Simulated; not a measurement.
# Mo: geometry relaxation (part 1 of 2)

- system: Mo (3 atoms in the cell)
- method: DFT PBE, scalar-relativistic, plane waves, PAW, no spin polarisation

The structure was made by a generator, so it may or may not be a known phase. Figures and captions count atoms from 1; the log counts them from 0 in places.

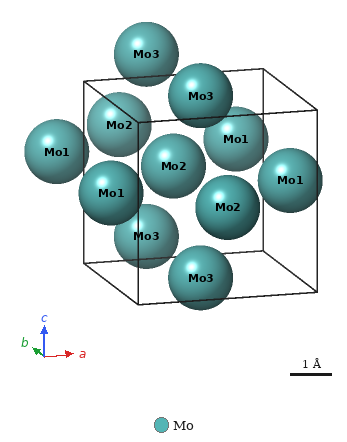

**Figure 1.** The structure as given in the input (spheres-only view of the cell of the calculation, repeated 1 × 2 × 1, seen slightly off an axis; atoms are numbered from 1 in the order of the input). An atom can appear more than once, as a periodic image.

The input:
```yaml
crystal:
  lattice:
    - [4.67931577, 0.0, 0.0]
    - [0.0, 4.67931577, 0.0]
    - [0.0, 0.0, 4.67931577]
  atoms:
    - { symbol: Mo, position: [0.0, 0.5, 0.5] }
    - { symbol: Mo, position: [0.5, 0.0, 0.5] }
    - { symbol: Mo, position: [0.5, 0.5, 0.0] }
basis:
  ecutwfc: 420
kpoints:
  mp_grid: { grid: [4, 4, 4] }
hamiltonian:
  xc: pbe
scf:
  occupations: { method: gaussian, width: 0.1 }
  lower_state_search: "off"
output:
  forces: true
  stress: true
  eigenvalues: true
relax:
  adjacent_minimum: "off"
  f_tol: 0.04
  max_steps: 70
  cell: { stress_tol: 0.4 }
```

Launched with:
```bash
dft run input.yaml --threads 1 --pin off --max-ram 2560MiB --backend cpu --events-out ev --progress --plain --runs-dir out
```

Output:
```
Engine: dft, aarch64-unknown-linux-gnu
Pseudopotentials: kind: paw
Pseudopotential: Mo, paw, valence charge 14, recommended cutoff 420 eV (normal), Mo.paw
Functional definition: PBE
  parameter kappa = 0.804
  parameter beta = 0.06672455060314922
  exchange = pbe_x(kappa = kappa, mu = beta*pi^2/3)
  correlation = pbe_c(beta = beta)
Crystal: 3 atoms, lattice volume = 102.458 Å³
Basis set: ecut = 420 eV, 2007 PW (Γ), exchange–correlation on 64×64×64 points (8 copies of the dense FFT grid, shifted against one another)
Bands: 26, of which v1, the nominal top of the filled ones, is band 21 counted from 1 (20 counted from 0)
Symmetry: 48 space group operations
Space group: Pm-3m (ITA 221), of the structure as read, at distance tolerance 4.7e-5 Å
k-points: 10 of 64
Non-local potential: Mo, projectors of the file, l = 0: 3, l = 1: 2, l = 2: 2, l = 3: 1
PAW form: soft (Blöchl's): semilocal exchange-correlation on the pseudo side does not see the compensation charge
PAW one-centre angular grid: Mo, 590 points (default); XC on 64 Gauss nodes
Initial density: superposition of atomic densities (neutral atoms: chi_scale 0, normalization atom), corrected by the library's trained network
Initial wavefunctions: pseudopotential atomic-orbital guess
Functional: x = pbe(κ = 0.804, μ = 0.2195149727645171), c = pbe(β = 0.06672455060314922)
SCF iter   1: F=—  HF=-14857.197386 eV  |F-HF|=—  |Δ(HF+E_count)|=         —  Δρ=4.82e-3  dr2=8.38e-3  ethr=1.77e-3  ⟨swp⟩=4.0  Hψ=892  notcnv=0
preconditioner: auto → LDOS  [insulator: Δε(μ)=0.191 eV  Ē_g=1.789 eV  σ=0.100 eV  W_gap=0.55  n_scr=26 (ndim 8)  ℏωp=15.6 eV  f_vac=0.035  D(μ)=6.47/eV (n_scr^D=80)  ε∞_Penn≈76.7  β→1.0]
SCF iter   2: F=—  HF=-14857.205237 eV  |F-HF|=—  |Δ(HF+E_count)|=   7.85e-3  Δρ=1.48e-3  dr2=1.70e-3  ethr=2.00e-5  ⟨swp⟩=3.0  Hψ=592  notcnv=0
SCF iter   3: F=—  HF=-14857.205048 eV  |F-HF|=—  |Δ(HF+E_count)|=   1.89e-4  Δρ=6.99e-4  dr2=2.94e-4  ethr=4.04e-6  ⟨swp⟩=2.0  Hψ=451  notcnv=0
SCF iter   4: F=—  HF=-14857.205037 eV  |F-HF|=—  |Δ(HF+E_count)|=   1.15e-5  Δρ=2.39e-4  dr2=3.44e-5  ethr=7.00e-7  ⟨swp⟩=2.1  Hψ=319  notcnv=0
SCF iter   5: F=—  HF=-14857.205142 eV  |F-HF|=—  |Δ(HF+E_count)|=   1.05e-4  Δρ=5.45e-5  dr2=1.84e-6  ethr=8.18e-8  ⟨swp⟩=2.2  Hψ=338  notcnv=0
SCF iter   6: F=-14857.205142 eV  HF=-14857.205142 eV  |F-HF|=8.83e-9  |Δ(HF+E_count)|=   3.39e-8  Δρ=6.42e-6  dr2=3.03e-8  ethr=2.38e-10  ⟨swp⟩=3.8  Hψ=1127  notcnv=0
SCF 1 converged in 6 iterations: F = -14857.205142 eV  dr2 = 3.03e-8
  greatest PAW one-centre occupation: 0.998 electrons in one spin orbital (limit 2), on the Mo atom at site 2 (counted from 0), in its partial waves of l = 0
relax step   1: F+E_penalty+E_count = -14857.20514169 eV  Δ(F+E_penalty+E_count) = +0.000e0 eV  max|allowed force component| = 2.805e-29 eV/Å  Δτ_max = 0.0000 Å  P = -29.101 GPa  Ω = 102.458 Å³  (6 SCF iters, dr2 threshold 1.00e-7 eV, accepted)
Crystal: 3 atoms, lattice volume = 88.192 Å³
Basis set: ecut = 420 eV, 1743 PW (Γ), exchange–correlation on 64×64×64 points (8 copies of the dense FFT grid, shifted against one another)
Initial density: handed on by an earlier stage of this run
Initial wavefunctions: those handed on with the density
iter 1 solved again at ethr=3.04e-4 eV; its pass at ethr=3.10e-3 eV (dr2=1.27e-1 eV) is discarded
SCF iter   1: F=—  HF=-14859.937770 eV  |F-HF|=—  |Δ(HF+E_count)|=         —  Δρ=1.06e-2  dr2=1.27e-1  ethr=3.04e-4  ⟨swp⟩=1.0  Hψ=1462  notcnv=0
preconditioner: auto → LDOS  [metal: Δε(μ)=0.070 eV  Ē_g=2.221 eV  σ=0.100 eV  W_gap=0.38  n_scr=18 (ndim 8)  ℏωp=16.8 eV  f_vac=0.019  D(μ)=5.21/eV (n_scr^D=56)  β→1.0]
SCF iter   2: F=—  HF=-14859.906615 eV  |F-HF|=—  |Δ(HF+E_count)|=   3.12e-2  Δρ=3.52e-3  dr2=6.08e-3  ethr=3.03e-4  ⟨swp⟩=3.1  Hψ=501  notcnv=0
SCF iter   3: F=—  HF=-14859.909771 eV  |F-HF|=—  |Δ(HF+E_count)|=   3.16e-3  Δρ=1.59e-3  dr2=2.63e-3  ethr=1.45e-5  ⟨swp⟩=2.0  Hψ=467  notcnv=0
SCF iter   4: F=—  HF=-14859.909074 eV  |F-HF|=—  |Δ(HF+E_count)|=   6.97e-4  Δρ=1.64e-4  dr2=2.17e-5  ethr=6.27e-6  ⟨swp⟩=2.9  Hψ=477  notcnv=0
SCF iter   5: F=—  HF=-14859.909080 eV  |F-HF|=—  |Δ(HF+E_count)|=   6.44e-6  Δρ=2.52e-5  dr2=7.70e-7  ethr=5.17e-8  ⟨swp⟩=2.0  Hψ=353  notcnv=0
SCF iter   6: F=-14859.909081 eV  HF=-14859.909081 eV  |F-HF|=2.36e-8  |Δ(HF+E_count)|=   2.70e-7  Δρ=1.08e-5  dr2=6.54e-8  ethr=7.14e-10  ⟨swp⟩=6.1  Hψ=1018  notcnv=0
SCF 2 converged in 6 iterations: F = -14859.909081 eV  dr2 = 6.54e-8
  greatest PAW one-centre occupation: 0.998 electrons in one spin orbital (limit 2), on the Mo atom at site 0 (counted from 0), in its partial waves of l = 0
relax step   2: F+E_penalty+E_count = -14859.90908051 eV  Δ(F+E_penalty+E_count) = -2.704e0 eV  max|allowed force component| = 9.817e-30 eV/Å  Δτ_max = 0.0000 Å  P = -31.225 GPa  Ω = 88.192 Å³  energy of the carried Pulay correction = +1.489e-3 eV  (6 SCF iters, dr2 threshold 3.00e-7 eV, accepted)
Crystal: 3 atoms, lattice volume = 75.316 Å³
Basis set: ecut = 420 eV, 1419 PW (Γ), exchange–correlation on 64×64×64 points (8 copies of the dense FFT grid, shifted against one another)
iter 1 solved again at ethr=1.82e-4 eV; its pass at ethr=3.10e-3 eV (dr2=7.64e-2 eV) is discarded
SCF iter   1: F=—  HF=-14862.400781 eV  |F-HF|=—  |Δ(HF+E_count)|=         —  Δρ=9.82e-3  dr2=7.64e-2  ethr=1.82e-4  ⟨swp⟩=1.0  Hψ=1502  notcnv=0
preconditioner: auto → Kerker (q_TF=auto, 2.475 Å⁻¹)  [metal: Δε(μ)=0.076 eV  Ē_g=2.695 eV  σ=0.100 eV  W_gap=0.41  n_scr=18 (ndim 8)  ℏωp=18.2 eV  f_vac=0.005  D(μ)=4.88/eV (n_scr^D=56)]
SCF iter   2: F=—  HF=-14862.389244 eV  |F-HF|=—  |Δ(HF+E_count)|=   1.15e-2  Δρ=5.64e-3  dr2=2.24e-2  ethr=1.82e-4  ⟨swp⟩=1.9  Hψ=320  notcnv=0
SCF iter   3: F=—  HF=-14862.386767 eV  |F-HF|=—  |Δ(HF+E_count)|=   2.48e-3  Δρ=9.02e-4  dr2=4.71e-4  ethr=5.34e-5  ⟨swp⟩=2.0  Hψ=346  notcnv=0
SCF iter   4: F=—  HF=-14862.386844 eV  |F-HF|=—  |Δ(HF+E_count)|=   7.70e-5  Δρ=1.40e-4  dr2=1.10e-5  ethr=1.12e-6  ⟨swp⟩=2.3  Hψ=374  notcnv=0
SCF iter   5: F=—  HF=-14862.386854 eV  |F-HF|=—  |Δ(HF+E_count)|=   9.75e-6  Δρ=2.39e-5  dr2=4.11e-7  ethr=2.62e-8  ⟨swp⟩=2.0  Hψ=344  notcnv=0
SCF iter   6: F=-14862.386854 eV  HF=-14862.386854 eV  |F-HF|=7.22e-9  |Δ(HF+E_count)|=   1.21e-8  Δρ=5.98e-6  dr2=2.00e-8  ethr=7.14e-10  ⟨swp⟩=5.4  Hψ=974  notcnv=0
SCF 3 converged in 6 iterations: F = -14862.386854 eV  dr2 = 2.00e-8
relax step   3: F+E_penalty+E_count = -14862.38685376 eV  Δ(F+E_penalty+E_count) = -2.478e0 eV  max|allowed force component| = 6.328e-29 eV/Å  Δτ_max = 0.0000 Å  P = -29.432 GPa  Ω = 75.316 Å³  energy of the carried Pulay correction = +3.038e-3 eV  (6 SCF iters, dr2 threshold 3.00e-7 eV, accepted)
Crystal: 3 atoms, lattice volume = 63.759 Å³
Basis set: ecut = 420 eV, 1237 PW (Γ), exchange–correlation on 64×64×64 points (8 copies of the dense FFT grid, shifted against one another)
iter 1 solved again at ethr=7.86e-5 eV; its pass at ethr=3.10e-3 eV (dr2=3.30e-2 eV) is discarded
SCF iter   1: F=—  HF=-14864.225048 eV  |F-HF|=—  |Δ(HF+E_count)|=         —  Δρ=8.51e-3  dr2=3.32e-2  ethr=7.86e-5  ⟨swp⟩=1.0  Hψ=1515  notcnv=0
preconditioner: auto → Resta (q_TF=auto, 2.545 Å⁻¹)  ε∞=36.8  [insulator: Δε(μ)=0.257 eV  Ē_g=3.295 eV  σ=0.100 eV  W_gap=0.56  n_scr=18 (ndim 8)  ℏωp=19.7 eV  f_vac=0.000  D(μ)=5.85/eV (n_scr^D=80)  ε∞_Penn≈36.8]
SCF iter   2: F=—  HF=-14864.224426 eV  |F-HF|=—  |Δ(HF+E_count)|=   6.22e-4  Δρ=5.13e-3  dr2=1.12e-2  ethr=7.86e-5  ⟨swp⟩=1.1  Hψ=261  notcnv=0
SCF iter   3: F=—  HF=-14864.225135 eV  |F-HF|=—  |Δ(HF+E_count)|=   7.09e-4  Δρ=5.46e-4  dr2=1.44e-4  ethr=2.66e-5  ⟨swp⟩=2.2  Hψ=358  notcnv=0
SCF iter   4: F=—  HF=-14864.225159 eV  |F-HF|=—  |Δ(HF+E_count)|=   2.38e-5  Δρ=1.33e-4  dr2=7.74e-6  ethr=3.43e-7  ⟨swp⟩=2.3  Hψ=374  notcnv=0
SCF iter   5: F=—  HF=-14864.225162 eV  |F-HF|=—  |Δ(HF+E_count)|=   2.95e-6  Δρ=2.64e-5  dr2=7.51e-7  ethr=1.84e-8  ⟨swp⟩=2.1  Hψ=335  notcnv=0
SCF iter   6: F=-14864.225162 eV  HF=-14864.225162 eV  |F-HF|=1.18e-8  |Δ(HF+E_count)|=   6.97e-8  Δρ=8.01e-6  dr2=6.98e-8  ethr=7.14e-10  ⟨swp⟩=4.9  Hψ=952  notcnv=0
SCF 4 converged in 6 iterations: F = -14864.225162 eV  dr2 = 6.98e-8
relax step   4: F+E_penalty+E_count = -14864.22516215 eV  Δ(F+E_penalty+E_count) = -1.838e0 eV  max|allowed force component| = 4.803e-29 eV/Å  Δτ_max = 0.0000 Å  P = -19.464 GPa  Ω = 63.759 Å³  energy of the carried Pulay correction = +4.634e-3 eV  (6 SCF iters, dr2 threshold 3.00e-7 eV, accepted)
Crystal: 3 atoms, lattice volume = 53.200 Å³
Basis set: ecut = 420 eV, 1021 PW (Γ), exchange–correlation on 64×64×64 points (8 copies of the dense FFT grid, shifted against one another)
iter 1 solved again at ethr=4.24e-5 eV; its pass at ethr=3.10e-3 eV (dr2=1.78e-2 eV) is discarded
SCF iter   1: F=—  HF=-14864.765503 eV  |F-HF|=—  |Δ(HF+E_count)|=         —  Δρ=8.23e-3  dr2=1.77e-2  ethr=4.24e-5  ⟨swp⟩=1.9  Hψ=1540  notcnv=0
preconditioner: auto → Resta (q_TF=auto, 2.623 Å⁻¹)  ε∞=29.7  [insulator: Δε(μ)=0.204 eV  Ē_g=4.033 eV  σ=0.100 eV  W_gap=0.85  n_scr=18 (ndim 8)  ℏωp=21.6 eV  f_vac=0.000  D(μ)=2.48/eV (n_scr^D=26)  ε∞_Penn≈29.7]
SCF iter   2: F=—  HF=-14864.769986 eV  |F-HF|=—  |Δ(HF+E_count)|=   4.48e-3  Δρ=4.94e-3  dr2=6.87e-3  ethr=4.21e-5  ⟨swp⟩=1.0  Hψ=260  notcnv=0
SCF iter   3: F=—  HF=-14864.772014 eV  |F-HF|=—  |Δ(HF+E_count)|=   2.03e-3  Δρ=4.56e-4  dr2=1.18e-4  ethr=1.63e-5  ⟨swp⟩=2.7  Hψ=425  notcnv=0
SCF iter   4: F=—  HF=-14864.772015 eV  |F-HF|=—  |Δ(HF+E_count)|=   1.30e-6  Δρ=1.04e-4  dr2=1.00e-5  ethr=2.82e-7  ⟨swp⟩=2.5  Hψ=409  notcnv=0
SCF iter   5: F=—  HF=-14864.772016 eV  |F-HF|=—  |Δ(HF+E_count)|=   1.06e-8  Δρ=3.92e-5  dr2=1.13e-6  ethr=2.39e-8  ⟨swp⟩=2.0  Hψ=321  notcnv=0
SCF iter   6: F=-14864.772016 eV  HF=-14864.772016 eV  |F-HF|=2.19e-9  |Δ(HF+E_count)|=   1.65e-7  Δρ=8.00e-6  dr2=3.23e-8  ethr=7.14e-10  ⟨swp⟩=5.1  Hψ=1037  notcnv=0
SCF 5 converged in 6 iterations: F = -14864.772016 eV  dr2 = 3.23e-8
  greatest PAW one-centre occupation: 0.998 electrons in one spin orbital (limit 2), on the Mo atom at site 1 (counted from 0), in its partial waves of l = 0
relax step   5: F+E_penalty+E_count = -14864.77201568 eV  Δ(F+E_penalty+E_count) = -5.469e-1 eV  max|allowed force component| = 1.893e-29 eV/Å  Δτ_max = 0.0000 Å  P = +7.335 GPa  Ω = 53.200 Å³  energy of the carried Pulay correction = +6.294e-3 eV  (6 SCF iters, dr2 threshold 3.00e-7 eV, accepted)
Crystal: 3 atoms, lattice volume = 55.222 Å³
Basis set: ecut = 420 eV, 1045 PW (Γ), exchange–correlation on 64×64×64 points (8 copies of the dense FFT grid, shifted against one another)
iter 1 solved again at ethr=2.90e-6 eV; its pass at ethr=3.10e-3 eV (dr2=1.22e-3 eV) is discarded
SCF iter   1: F=—  HF=-14864.815707 eV  |F-HF|=—  |Δ(HF+E_count)|=         —  Δρ=1.81e-3  dr2=1.17e-3  ethr=2.90e-6  ⟨swp⟩=2.2  Hψ=1467  notcnv=0
preconditioner: auto → Resta (q_TF=auto, 2.607 Å⁻¹)  ε∞=31.0  [insulator: Δε(μ)=0.200 eV  Ē_g=3.868 eV  σ=0.100 eV  W_gap=0.84  n_scr=18 (ndim 8)  ℏωp=21.2 eV  f_vac=0.000  D(μ)=2.75/eV (n_scr^D=26)  ε∞_Penn≈31.0]
SCF iter   2: F=—  HF=-14864.815894 eV  |F-HF|=—  |Δ(HF+E_count)|=   1.87e-4  Δρ=1.05e-3  dr2=4.23e-4  ethr=2.79e-6  ⟨swp⟩=1.1  Hψ=261  notcnv=0
SCF iter   3: F=—  HF=-14864.815962 eV  |F-HF|=—  |Δ(HF+E_count)|=   6.75e-5  Δρ=1.32e-4  dr2=1.45e-5  ethr=1.01e-6  ⟨swp⟩=2.5  Hψ=391  notcnv=0
SCF iter   4: F=—  HF=-14864.815961 eV  |F-HF|=—  |Δ(HF+E_count)|=   9.09e-7  Δρ=4.14e-5  dr2=1.25e-6  ethr=3.46e-8  ⟨swp⟩=2.1  Hψ=345  notcnv=0
iter 5 did not close the SCF: its close was put off for the readings that it lacked (scf_convergence_deferred on its scf_iter line)
SCF iter   5: F=-14864.815961 eV  HF=-14864.815961 eV  |F-HF|=5.37e-9  |Δ(HF+E_count)|=   1.63e-8  Δρ=1.23e-5  dr2=1.30e-7  ethr=2.97e-9  ⟨swp⟩=2.6  Hψ=382  notcnv=0
SCF iter   6: F=-14864.815961 eV  HF=-14864.815961 eV  |F-HF|=1.10e-9  |Δ(HF+E_count)|=   1.78e-8  Δρ=2.84e-6  dr2=5.74e-9  ethr=3.11e-10  ⟨swp⟩=3.0  Hψ=955  notcnv=0
SCF 6 converged in 6 iterations: F = -14864.815961 eV  dr2 = 5.74e-9
relax step   6: F+E_penalty+E_count = -14864.81596081 eV  Δ(F+E_penalty+E_count) = -4.395e-2 eV  max|allowed force component| = 8.765e-30 eV/Å  Δτ_max = 0.0000 Å  P = -0.078 GPa  Ω = 55.222 Å³  energy of the carried Pulay correction = +5.959e-3 eV  (6 SCF iters, dr2 threshold 3.00e-7 eV, accepted)
Basis set: ecut = 420 eV, 1045 PW (Γ), exchange–correlation on 54×54×54 points (8 copies of the dense FFT grid, shifted against one another)
Initial wavefunctions: pseudopotential atomic-orbital guess (no wavefunctions were taken with the density)
iter 1 solved again at ethr=6.32e-8 eV; its pass at ethr=3.10e-3 eV (dr2=2.66e-5 eV) is discarded
```

Timing: the PBE cell relaxation behind this (3 atoms in its input) took 19 s on one thread of Arm Neoverse N1, with a peak memory of 0.32 GiB. The host was shared, so the time is rough. The program was a development build.
